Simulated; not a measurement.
Single-point calculation, with input and output: TaO2

TaO2 (P4/nmm, 6 atoms in the cell), computed with DFT PBE, scalar-relativistic, plane waves, PAW, spin-polarised.

The structure was made by swapping elements on the sites of another compound; it need not be a known phase. It belongs to a series of runs on one base structure; here: ThAs2 type (P4/nmm, No. 129). Figures and captions count atoms from 1; the log counts them from 0 in places.

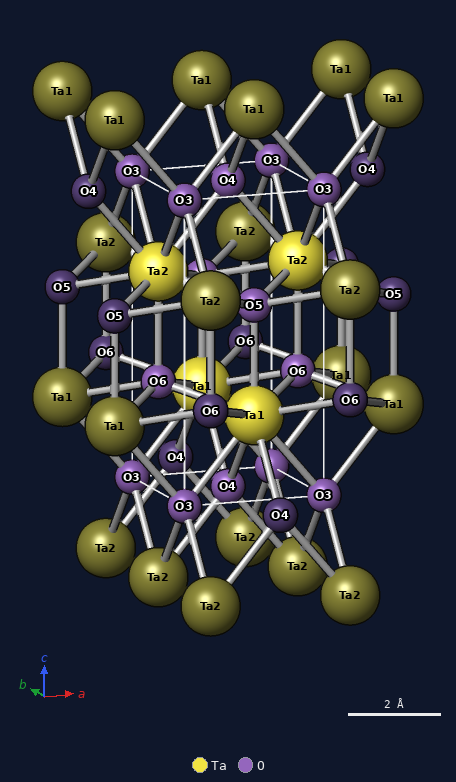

The input geometry (ball-and-stick view of the cell of the calculation, seen slightly off an axis; neighbours outside the cell are drawn fainter; atoms are numbered from 1 in the order of the input).

Input
```yaml
crystal:
  lattice:
    - [3.2459615177, 0.0, 0.0]
    - [0.0, 3.2459615177, 0.0]
    - [0.0, 0.0, 6.812070488]
  atoms:
    - { symbol: Ta, position: [0.5, 0.0, 0.28], spin: 1.0 }
    - { symbol: Ta, position: [0.0, 0.5, 0.72], spin: 1.0 }
    - { symbol: O, position: [0.0, 0.0, 0.0] }
    - { symbol: O, position: [0.5, 0.5, 0.0] }
    - { symbol: O, position: [0.5, 0.0, 0.64] }
    - { symbol: O, position: [0.0, 0.5, 0.36] }
basis:
  ecutwfc: 420
kpoints:
  mp_grid: { grid: [6, 6, 4] }
hamiltonian:
  xc: pbe
scf:
  occupations: { method: gaussian, width: 0.1 }
  lower_state_search: "off"
output:
  forces: true
  stress: true
  eigenvalues: true
  populations: true
magnetization:
  spin_polarized: true
```

Machine: 1 thread of Arm Neoverse V2, 128 GiB of memory available, shared host.

Command:
```bash
dft run input.yaml --threads 1 --pin off --max-ram 2560MiB --backend cpu --events-out ev --progress --plain --runs-dir out
```

Output
```
Engine: dft, aarch64-unknown-linux-gnu
Pseudopotentials: kind: paw
Pseudopotential: Ta, paw, valence charge 13, recommended cutoff 420 eV (normal), Ta.paw
Pseudopotential: O, paw, valence charge 6, recommended cutoff 420 eV (normal), O.paw
Functional definition: PBE
  parameter kappa = 0.804
  parameter beta = 0.06672455060314922
  exchange = pbe_x(kappa = kappa, mu = beta*pi^2/3)
  correlation = pbe_c(beta = beta)
Crystal: 6 atoms, lattice volume = 71.774 Å³
Basis set: ecut = 420 eV, 1423 PW (Γ), exchange–correlation on 48×48×96 points (8 copies of the dense FFT grid, shifted against one another)
Bands: 32, of which v1, the nominal top of the filled ones, is band 25 counted from 1 (24 counted from 0)
Symmetry: 16 space group operations
Space group: P4/nmm (ITA 129), of the structure as read, at distance tolerance 4.2e-5 Å
Magnetic group: BNS 129.411 (UNI 1071), of the structure as read, at distance tolerance 4.2e-5 Å
k-points: 30 of 144
Non-local potential: Ta, projectors of the file, l = 0: 3, l = 1: 2, l = 2: 2, l = 3: 1
Non-local potential: O, projectors of the file, l = 0: 2, l = 1: 2, l = 2: 1
PAW form: soft (Blöchl's): semilocal exchange-correlation on the pseudo side does not see the compensation charge
PAW one-centre angular grid: Ta, 590 points (default); XC on 64 Gauss nodes
PAW one-centre angular grid: O, 110 points (default); XC on 64 Gauss nodes
Initial density: superposition of atomic densities (chi_scale 0.1, normalization cell, long waves kept (reshape's long-wave potential 0.54 eV rms))
Starting moments: Σ|m| = 2 μB on 2 of 6 sites
Initial wavefunctions: pseudopotential atomic-orbital guess
Functional: x = pbe(κ = 0.804, μ = 0.2195149727645171), c = pbe(β = 0.06672455060314922)
SCF iter   1: F=—  HF=-22133.525907 eV  |F-HF|=—  |Δ(HF+E_count)|=         —  Δρ=1.00e-1 (↑9.22e-2 ↓1.00e-1)  dr2=5.37e1  dr2_m=2.73e-1  M=1.299 μB ∫|m|=1.444 μB  β_m=0.30  ethr=3.10e-3  ⟨swp⟩=5.1  Hψ=7840  notcnv=0
preconditioner: auto → Kerker (q_TF=auto, 2.569 Å⁻¹)  [metal: Δε(μ)=0.007 eV  Ē_g=8.940 eV  σ=0.100 eV  W_gap=0.04  n_scr=16 (ndim 8)  ℏωp=25.6 eV  f_vac=0.000  D(μ)=7.88/eV (n_scr^D=116)]
spin=Collinear: Kerker preconditioning applied to the charge; magnetization (m = ρ↑ − ρ↓) channel mixes plain (no charge-response kernel on spin).
SCF iter   2: F=—  HF=-22131.259226 eV  |F-HF|=—  |Δ(HF+E_count)|=    2.27e0  Δρ=5.78e-2 (↑5.78e-2 ↓5.71e-2)  dr2=9.45e0  dr2_m=2.61e-1  M=0.713 μB ∫|m|=0.877 μB  β_m=0.30  ethr=3.10e-3  ⟨swp⟩=2.9  Hψ=3810  notcnv=0  defer=93
SCF iter   3: F=—  HF=-22130.558581 eV  |F-HF|=—  |Δ(HF+E_count)|=   7.01e-1  Δρ=2.29e-2 (↑1.58e-2 ↓2.29e-2)  dr2=7.78e-1  dr2_m=1.13e-1  M=0.796 μB ∫|m|=1.110 μB  β_m=0.30  ethr=3.10e-3  ⟨swp⟩=2.0  Hψ=3491  notcnv=0  defer=91
SCF iter   4: F=—  HF=-22130.534258 eV  |F-HF|=—  |Δ(HF+E_count)|=   2.43e-2  Δρ=1.14e-2 (↑9.64e-3 ↓1.14e-2)  dr2=8.84e-2  dr2_m=5.86e-2  M=0.778 μB ∫|m|=1.078 μB  β_m=0.30  ethr=1.56e-3  ⟨swp⟩=2.1  Hψ=2270  notcnv=0  defer=89
SCF iter   5: F=—  HF=-22130.534889 eV  |F-HF|=—  |Δ(HF+E_count)|=   6.31e-4  Δρ=8.53e-3 (↑8.53e-3 ↓6.57e-3)  dr2=2.71e-2  dr2_m=3.22e-2  M=0.743 μB ∫|m|=1.071 μB  β_m=0.30  ethr=1.77e-4  ⟨swp⟩=2.3  Hψ=3175  notcnv=0  defer=88
SCF iter   6: F=—  HF=-22130.543804 eV  |F-HF|=—  |Δ(HF+E_count)|=   8.91e-3  Δρ=5.73e-3 (↑5.40e-3 ↓5.73e-3)  dr2=5.13e-3  dr2_m=1.92e-2  M=0.695 μB ∫|m|=1.054 μB  β_m=0.30  ethr=5.41e-5  ⟨swp⟩=2.0  Hψ=2489  notcnv=0  defer=85
SCF iter   7: F=—  HF=-22130.546613 eV  |F-HF|=—  |Δ(HF+E_count)|=   2.81e-3  Δρ=4.40e-3 (↑4.40e-3 ↓4.09e-3)  dr2=2.26e-3  dr2_m=1.16e-2  M=0.661 μB ∫|m|=1.049 μB  β_m=0.30  ethr=1.03e-5  ⟨swp⟩=2.0  Hψ=2726  notcnv=0  defer=85
Mixer restart at iter 7: flushing history
spin-set hold released at iteration 7 (site moments contracting): the magnetisation degrees of freedom join the quasi-Newton model from the next iteration; the mixer history was flushed
SCF iter   8: F=—  HF=-22130.548813 eV  |F-HF|=—  |Δ(HF+E_count)|=   2.20e-3  Δρ=3.60e-3 (↑3.40e-3 ↓3.60e-3)  dr2=6.92e-4  dr2_m=7.85e-3  M=0.624 μB ∫|m|=1.043 μB  β_m=0.65  ethr=4.51e-6  ⟨swp⟩=1.3  Hψ=1871  notcnv=0  defer=85
SCF iter   9: F=—  HF=-22130.554096 eV  |F-HF|=—  |Δ(HF+E_count)|=   5.28e-3  Δρ=3.58e-3 (↑3.58e-3 ↓2.06e-3)  dr2=3.28e-2  dr2_m=1.60e-3  M=0.562 μB ∫|m|=1.032 μB  β_m=0.22  ethr=1.38e-6  ⟨swp⟩=2.5  Hψ=3419  notcnv=0  defer=85  recentre
SCF iter  10: F=—  HF=-22130.551522 eV  |F-HF|=—  |Δ(HF+E_count)|=   2.57e-3  Δρ=2.62e-3 (↑2.48e-3 ↓2.62e-3)  dr2=2.38e-4  dr2_m=4.22e-3  M=0.562 μB ∫|m|=1.037 μB  β_m=0.12  ethr=1.38e-6  ⟨swp⟩=2.0  Hψ=2763  notcnv=0  defer=83
SCF iter  11: F=—  HF=-22130.553361 eV  |F-HF|=—  |Δ(HF+E_count)|=   1.84e-3  Δρ=1.92e-3 (↑1.46e-3 ↓1.92e-3)  dr2=3.06e-4  dr2_m=1.83e-3  M=0.508 μB ∫|m|=1.037 μB  β_m=0.49  ethr=4.75e-7  ⟨swp⟩=2.0  Hψ=3073  notcnv=0  defer=83
SCF iter  12: F=—  HF=-22130.556289 eV  |F-HF|=—  |Δ(HF+E_count)|=   2.93e-3  Δρ=8.66e-4 (↑8.66e-4 ↓8.50e-4)  dr2=4.76e-3  dr2_m=7.65e-5  M=0.262 μB ∫|m|=0.987 μB  β_m=0.49  ethr=4.75e-7  ⟨swp⟩=3.0  Hψ=4154  notcnv=0  defer=83
SCF iter  13: F=—  HF=-22130.556186 eV  |F-HF|=—  |Δ(HF+E_count)|=   1.04e-4  Δρ=4.79e-4 (↑2.13e-4 ↓4.79e-4)  dr2=7.09e-4  dr2_m=4.57e-5  M=0.310 μB ∫|m|=0.996 μB  β_m=0.56  ethr=4.75e-7  ⟨swp⟩=2.0  Hψ=2919  notcnv=0  defer=83
SCF iter  14: F=—  HF=-22130.556205 eV  |F-HF|=—  |Δ(HF+E_count)|=   1.96e-5  Δρ=9.43e-5 (↑9.43e-5 ↓7.52e-5)  dr2=9.09e-5  dr2_m=9.92e-7  M=0.286 μB ∫|m|=0.995 μB  β_m=0.55  ethr=4.75e-7  ⟨swp⟩=2.0  Hψ=2735  notcnv=0  defer=83
SCF iter  15: F=—  HF=-22130.556111 eV  |F-HF|=—  |Δ(HF+E_count)|=   9.44e-5  Δρ=5.45e-5 (↑5.45e-5 ↓4.46e-5)  dr2=1.11e-5  dr2_m=6.35e-7  M=0.290 μB ∫|m|=0.997 μB  β_m=0.72  ethr=1.82e-7  ⟨swp⟩=1.6  Hψ=2174  notcnv=0  defer=83
SCF iter  16: F=—  HF=-22130.556113 eV  |F-HF|=—  |Δ(HF+E_count)|=   1.71e-6  Δρ=7.04e-5 (↑1.85e-5 ↓7.04e-5)  dr2=5.61e-6  dr2_m=1.16e-6  M=0.297 μB ∫|m|=1.000 μB  β_m=0.82  ethr=2.22e-8  ⟨swp⟩=2.0  Hψ=2695  notcnv=0  defer=83
SCF iter  17: F=—  HF=-22130.556113 eV  |F-HF|=—  |Δ(HF+E_count)|=   3.54e-7  Δρ=1.61e-5 (↑1.61e-5 ↓1.58e-5)  dr2=3.46e-8  dr2_m=1.58e-7  M=0.294 μB ∫|m|=1.001 μB  β_m=0.91  ethr=2.00e-10  ⟨swp⟩=7.6  Hψ=8756  notcnv=0
SCF iter  18: F=—  HF=-22130.556114 eV  |F-HF|=—  |Δ(HF+E_count)|=   5.68e-7  Δρ=1.76e-5 (↑1.76e-5 ↓1.34e-5)  dr2=4.22e-8  dr2_m=1.56e-7  M=0.297 μB ∫|m|=1.003 μB  β_m=0.96  ethr=6.92e-11  ⟨swp⟩=4.1  Hψ=6150  notcnv=0
iter 19 did not close the SCF: its close was put off for a magnetic moment that had not settled (scf_convergence_deferred on its scf_iter line)
SCF iter  19: F=-22130.556114 eV  HF=-22130.556114 eV  |F-HF|=6.09e-8  |Δ(HF+E_count)|=   6.21e-7  Δρ=1.09e-5 (↑9.76e-6 ↓1.09e-5)  dr2=8.25e-9  dr2_m=6.88e-8  M=0.298 μB ∫|m|=1.007 μB  β_m=0.98  ethr=6.92e-11  ⟨swp⟩=5.5  Hψ=7462  notcnv=0
SCF iter  20: F=—  HF=-22130.556115 eV  |F-HF|=—  |Δ(HF+E_count)|=   9.33e-7  Δρ=7.46e-6 (↑7.17e-6 ↓7.46e-6)  dr2=2.32e-7  dr2_m=8.02e-9  M=0.303 μB ∫|m|=1.018 μB  β_m=0.50  ethr=1.65e-11  ⟨swp⟩=4.0  Hψ=5377  notcnv=0  recentre
iter 21 did not close the SCF: its close was put off for a magnetic moment that had not settled (scf_convergence_deferred on its scf_iter line)
SCF iter  21: F=-22130.556115 eV  HF=-22130.556115 eV  |F-HF|=1.57e-8  |Δ(HF+E_count)|=   1.92e-7  Δρ=5.23e-6 (↑4.88e-6 ↓5.23e-6)  dr2=1.76e-9  dr2_m=1.63e-8  M=0.301 μB ∫|m|=1.014 μB  β_m=0.77  ethr=1.65e-11  ⟨swp⟩=2.5  Hψ=7176  notcnv=0
SCF iter  22: F=-22130.556115 eV  HF=-22130.556115 eV  |F-HF|=4.37e-11  |Δ(HF+E_count)|=   2.49e-7  Δρ=5.07e-7 (↑5.07e-7 ↓4.03e-7)  dr2=2.48e-10  dr2_m=9.29e-11  M=0.305 μB ∫|m|=1.021 μB  ethr=3.52e-12  ⟨swp⟩=1.8  Hψ=8320  notcnv=0
SCF 1 converged in 22 iterations: F = -22130.556115 eV  dr2 = 2.48e-10
  greatest PAW one-centre occupation: 0.999 electrons in one spin orbital (limit 2), on the Ta atom at site 1 (counted from 0), in its partial waves of l = 0
```

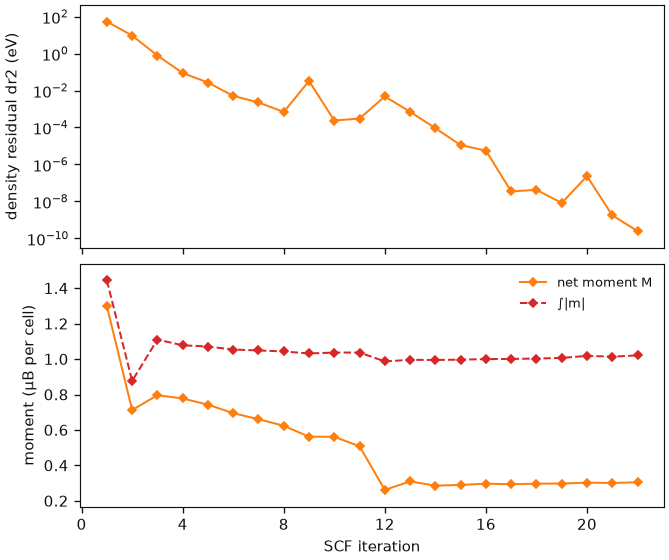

Convergence of the self-consistent field: density residual dr2 and magnetic moment against the SCF iteration. The residual falls unevenly and jumps up by a factor of two or more 3 times on the way down. The net moment goes from 1.3 to 0.3 μB per cell.

```
SCF converged after 22 iterations
Magnetization: 0.3048 μB (25.1524 up, 24.8476 down)
Absolute magnetization: 1.0212 μB (∫|ρ↑−ρ↓|, with the PAW one-centre terms)
Spin contamination: 0.1599 ħ² per cell (⟨S²⟩ above its minimum at these occupations)
Per-site moments (μB) at R_I (Å): [(0.1822343109985679, 0.9731084513234505), (0.1822343109985679, 0.9731084513234505), (-0.17621915986210315, 0.9467870777624521), (-0.17621915986210315, 0.9467870777624521), (0.015347442516231945, 0.9731084513234505), (0.015347442516232058, 0.9731084513234505)]
Free energy (F): -22130.556115 eV
Harris-Foulkes:  -22130.556115 eV  (|F-HF|=4.37e-11)
Internal energy: -22130.528396 eV  (E = F + TS)
E sigma→0 (E₀):  -22130.542256 eV
Entropy (-TS):   -0.027719 eV (-4.620 meV/atom)
Fermi energy:    13.799421 eV
--- Per-component energies (eV) ---
  E_band       = -313.500737
  E_kinetic    = 1403.420058
  E_local      = -2299.644381  (includes V_loc(G=0)·N_el)
  E_nonlocal   = 215.113704
  E_hartree    = 750.138582
  E_xc         = -722.765310
  E_vxc        = -772.429843  (∫ρ·V_xc dr)
  E_paw        = -17418.486386  (= ΣΔE_a)
  E_vpaw       = -360.246959  (= ΣTr[D̂ρ^β])
  E_aug_tail   = 0.009687  (compensation charges beyond the density's cutoff)
  E_ewald      = -4058.314351
  E_smearing   = -0.027719  (= −TS)
  E_closure    = 0.000000  (closes the sum)
  Σ components = -22130.556115   (vs F -22130.556115, Δ=0.00e0)
--- Forces (eV/Å), atoms counted from 1 ---
  atom   1  Ta     0.00000000     0.00000000    -4.82716290
  atom   2  Ta    -0.00000000     0.00000000     4.82716290
  atom   3  O      0.00000000     0.00000000     0.00000000
  atom   4  O     -0.00000000     0.00000000    -0.00000000
  atom   5  O      0.00000000     0.00000000    -1.21394891
  atom   6  O     -0.00000000     0.00000000     1.21394891
  max |Σ_I F_I| component: 8.88e-16 eV/Å
--- Stress (GPa, compression-positive) ---
      -19.208726      -0.000000       0.000000
       -0.000000     -19.208726      -0.000000
        0.000000      -0.000000     -66.260854
  P = ⅓ Tr σ = -34.8928 GPa (-348.928 kbar)
--- Band table (eV; the first three rows and the last of 60) ---
  k-point 0 ↑: bands = ["-56.8298", "-56.8276", "-23.3228", "-23.2425", "-23.0596", "-23.0596", "-23.0468", "-23.0468", "-7.3766", "-6.7057", "-5.3255", "-2.2576", "6.3176", "6.5880", "7.5615", "7.5615", "8.5778", "8.5778", "9.1764", "9.1824", "9.1824", "10.0369", "10.4470", "13.1372", "13.3484", "13.3484", "13.5153", "13.6611", "14.4913", "14.7160", "15.1325", "15.1325"]
  k-point 1 ↑: bands = ["-56.8297", "-56.8277", "-23.3166", "-23.2488", "-23.0591", "-23.0591", "-23.0473", "-23.0473", "-7.3346", "-6.7421", "-5.3423", "-2.2574", "6.1074", "7.1425", "7.5634", "7.5634", "8.5788", "8.5788", "9.0567", "9.1789", "9.1789", "9.3794", "10.7011", "13.3310", "13.3656", "13.3656", "13.4668", "13.7369", "14.5021", "14.7044", "15.0127", "15.0127"]
  k-point 2 ↑: bands = ["-56.8296", "-56.8277", "-23.3091", "-23.2565", "-23.0586", "-23.0586", "-23.0478", "-23.0478", "-7.2858", "-6.7856", "-5.3588", "-2.2572", "6.0198", "7.5658", "7.5658", "8.1639", "8.1990", "8.5801", "8.5801", "8.9617", "9.1763", "9.1763", "10.9572", "13.1216", "13.3826", "13.3826", "13.6370", "13.8945", "14.5143", "14.6915", "14.9279", "14.9279"]
  k-point 29 ↓: bands = ["-56.6880", "-56.6880", "-23.1104", "-23.1104", "-23.0946", "-23.0946", "-23.0311", "-23.0311", "-6.6666", "-6.6666", "-4.0383", "-4.0383", "5.9890", "5.9890", "6.6527", "6.6527", "7.7794", "7.7794", "8.6178", "8.6178", "8.9088", "8.9088", "13.9493", "13.9493", "14.5868", "14.5868", "14.7418", "14.7418", "15.7630", "15.7630", "16.2496", "16.2496"]
--- Löwdin populations: 6 sites ---
  site symbol       q [e]    m [muB]
     0     Ta     11.6657     0.3123
     1     Ta     11.6657     0.3123
     2      O      6.5057    -0.1834
     3      O      6.5057    -0.1834
     4      O      6.7143     0.0157
     5      O      6.7143     0.0157
  spilling = 0.004569 (of n_electrons = 50.000000)
```

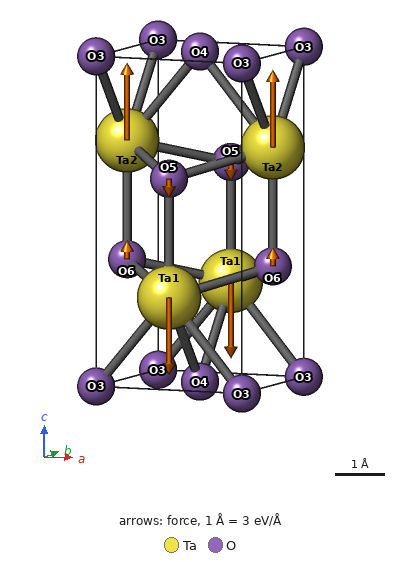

Forces on the atoms as orange arrows (ball-and-stick view of the cell of the calculation, seen slightly off an axis; atoms are numbered from 1 in the order of the input). The largest act on Ta1, Ta2 (4.83 eV/Å). The geometry is not a stationary point of this energy.

Key numbers

- outcome: converged
- space group (tolerance 0.01 Å): P4/nmm (129)
- electrons treated: 50
- free energy: −22130.5561 eV
- Fermi energy: 13.799 eV
- gap on the k-point mesh: none (metallic)
- net moment of the cell: 0.30 μB
- integrated absolute moment: 1.02 μB
- pressure: −34.89 GPa
- largest force (length of the vector): 4.827 eV/Å
- wall time: 19 s
- peak memory: 0.38 GiB

Spin–orbit coupling is left out, which matters for Ta.
